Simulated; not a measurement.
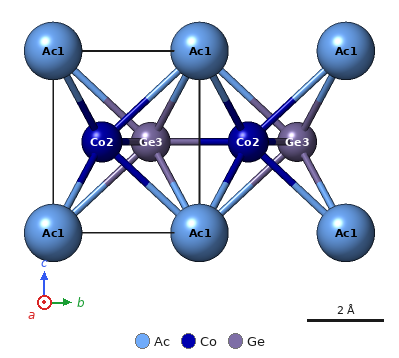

This is the input geometry for a relaxation of solid AcCoGe (built on the BaPtSb type) (coarse preliminary run). A ball-and-stick model of the cell of the calculation, repeated 1 × 2 × 1 with one cell outlined, seen along the a axis.

These are results of an electronic-structure code, DFT PBEsol, scalar-relativistic, plane waves, PAW, not measurements.

Input file:
```yaml
crystal:
  lattice:
    - [4.5054549772, 0.0, 0.0]
    - [-2.2527274886, 3.9018384659, 0.0]
    - [0.0, 0.0, 4.8521812807]
  atoms:
    - { symbol: Ac, position: [0.0, 0.0, 0.0] }
    - { symbol: Co, position: [0.6666666667, 0.3333333333, 0.5], spin: 1.56 }
    - { symbol: Ge, position: [0.3333333333, 0.6666666667, 0.5] }
basis:
  ecutwfc: 600
  ecutrho_ratio: 5
kpoints:
  mp_grid: { grid: [6, 6, 4] }
hamiltonian:
  xc: pbesol
scf:
  occupations: { method: gaussian, width: 0.05 }
  lower_state_search: "off"
output:
  forces: true
  stress: true
  eigenvalues: true
  populations: true
magnetization:
  spin_polarized: true
relax:
  f_tol: 0.04
  max_steps: 40
  cell: { stress_tol: 0.4, fix: [volume] }
checkpoint:
  read: start.run
  write: ck
  compress: false
  write_wavefunctions: false
  write_every: 100000
```

Launched with:
```bash
dft run input.yaml --threads 4 --pin off --max-ram 4096MiB --backend cpu --events-out ev --progress --plain --runs-dir out
```

### Where does the relaxation end?

The atoms keep their places relative to the cell (all moves are under 0.005 Å). The drawn cell changes at constant volume: a = b 4.505 → 4.477 Å (−0.6 %), c 4.852 → 4.914 Å (+1.3 %). Near-neighbour distances that change, for instance: Co2–Ge3 2.601 → 2.585 Å, Ac1–Co2 3.557 → 3.566 Å, Ac1–Ge3 3.557 → 3.566 Å. The space group stays P-6m2 (No. 187). The energy falls by 4.9 meV per cell of the calculation in 1 accepted move (2 points after the start). All forces vanish by symmetry, so only the cell relaxes. The pressure goes from −12.80 to −12.68 GPa. At 1 point the geometry stayed and the basis and grid were re-selected for the new cell (energy shift of less than 0.05 meV per cell of the calculation at most each time). The run took 14 s on 4 threads of Arm Neoverse V2, with other jobs on the host, peak memory 0.7 GiB.

The structure at the end:

```
Ac Co Ge
1.0
     4.47715    0.00000    0.00000
    -2.23857    3.87732    0.00000
     0.00000    0.00000    4.91373
Ac Co Ge
1 1 1
Cartesian
  4.4771 0.0000 0.0000
  2.2386 1.2924 2.4569
  0.0000 2.5849 2.4569
```

The end point in the same view:

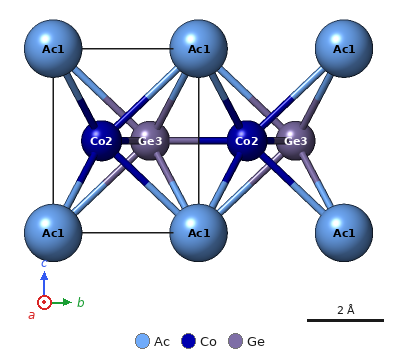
